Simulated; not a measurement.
**Single-point calculation, with input and output: YN**

YN (2 atoms in the cell), computed with DFT, LDA, plane waves, PAW.

The run did not end well. Figures and captions count atoms from 1; the log counts them from 0 in places.

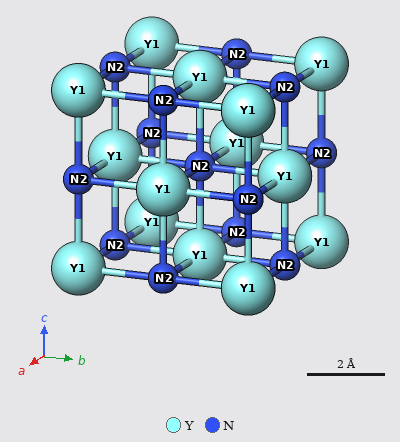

Fig. 1: The structure (ball-and-stick view of the cell 4 times as large as that of the calculation, set on its symmetry axes, seen at an oblique angle; atoms are numbered from 1 in the order of the input). An atom can appear more than once, as a periodic image. Near neighbours in the periodic cell (some may lie outside the picture): Y has 6 N at 2.41 Å; N has 6 Y at 2.41 Å.

### Input
```yaml
crystal:
  lattice:
    - [0.0, 2.4105, 2.4105]
    - [2.4105, 0.0, 2.4105]
    - [2.4105, 2.4105, 0.0]
  atoms:
    - { symbol: "Y", position: [0.0, 0.0, 0.0] }
    - { symbol: "N", position: [0.5, 0.5, 0.5] }
  symmetry: { detect: false }
basis:
  ecutwfc: 420
kpoints:
  mp_grid: { grid: [16, 16, 16] }
hamiltonian:
  xc: lda
scf:
  occupations: { method: fermi_dirac, width: 0.15 }
  lower_state_search: standard
output:
  forces: true
  eigenvalues: true
  stress: true
```

Run on 1 thread of Arm Neoverse N1, 54 GiB of memory available, shared host.

Command:
```bash
dft run input.yaml --threads 1 --pin off --max-ram 1228MiB --backend cpu --events-out ev --progress --plain --runs-dir out
```

### What the program printed
```
Engine: dft, aarch64-unknown-linux-gnu
Pseudopotentials: kind: paw
Pseudopotential: Y, paw, valence charge 11, recommended cutoff 420 eV (normal), Y.paw
Pseudopotential: N, paw, valence charge 5, recommended cutoff 420 eV (normal), N.paw
Functional definition: SPW92
  exchange = slater_x
  correlation = pw_c
Crystal: 2 atoms, lattice volume = 28.012 Å³
Basis set: ecut = 420 eV, 537 PW (Γ)
Bands: 12, of which v1, the nominal top of the filled ones, is band 8 counted from 1 (7 counted from 0)
Symmetry: 1 space group operations
k-points: 2052 of 4096 (time reversal used)
Non-local potential: Y, projectors of the file, l = 0: 3, l = 1: 2, l = 2: 2, l = 3: 1
Non-local potential: N, projectors of the file, l = 0: 2, l = 1: 2, l = 2: 1
PAW form: soft (Blöchl's): semilocal exchange-correlation on the pseudo side does not see the compensation charge
PAW frozen core: Y, regenerated for the run's functional, and the local potential with it (the file was generated under x = pbe(κ = 0.804, μ = 0.2195149727645171), c = pbe(β = 0.06672455060314922))
PAW frozen core: N, regenerated for the run's functional, and the local potential with it (the file was generated under x = pbe(κ = 0.804, μ = 0.2195149727645171), c = pbe(β = 0.06672455060314922))
PAW one-centre angular grid: Y, 590 points (default); XC on 64 Gauss nodes
PAW one-centre angular grid: N, 110 points (default); XC on 64 Gauss nodes
Initial density: superposition of atomic densities (neutral atoms: chi_scale 0, normalization atom), corrected by the library's trained network
Initial wavefunctions: pseudopotential atomic-orbital guess
Functional: x = slater, c = lda
SCF iter   1: F=—  HF=-4123.257481 eV  |F-HF|=—  |Δ(HF+E_count)|=         —  Δρ=1.32e-2  dr2=5.83e-2  ethr=1.77e-3  ⟨swp⟩=5.0  Hψ=125673  notcnv=0
preconditioner: auto → none  [metal: Δε(μ)=0.162 eV  Ē_g=17.015 eV  σ=0.150 eV  W_gap=0.26  n_scr=8 (ndim 8)  ℏωp=26.3 eV  f_vac=0.000  D(μ)=0.10/eV (n_scr^D=0)  sad-step TF]
SCF iter   2: F=—  HF=-4123.250325 eV  |F-HF|=—  |Δ(HF+E_count)|=   7.16e-3  Δρ=7.92e-3  dr2=2.29e-2  ethr=3.64e-4  ⟨swp⟩=1.0  Hψ=41040  notcnv=0
SCF iter   3: F=—  HF=-4123.245683 eV  |F-HF|=—  |Δ(HF+E_count)|=   4.64e-3  Δρ=8.60e-4  dr2=1.09e-4  ethr=1.43e-4  ⟨swp⟩=2.0  Hψ=29488  notcnv=0
Error: SIGTERM received: cancelled by the caller after 3 completed SCF iterations
```

### What the run reported

```json
{"quantity": "outcome", "value": "stopped at the time limit"}
{"quantity": "space group (tolerance 0.01 Å)", "value": "Fm-3m (225)"}
{"quantity": "wall time", "value": "46 s"}
{"quantity": "peak memory", "value": "1 GiB"}
```

Settings chosen away from the usual ones: crystal.symmetry set to {"detect": false}; scf.lower_state_search set to standard. The run was cut off by its time limit, so the output is incomplete.
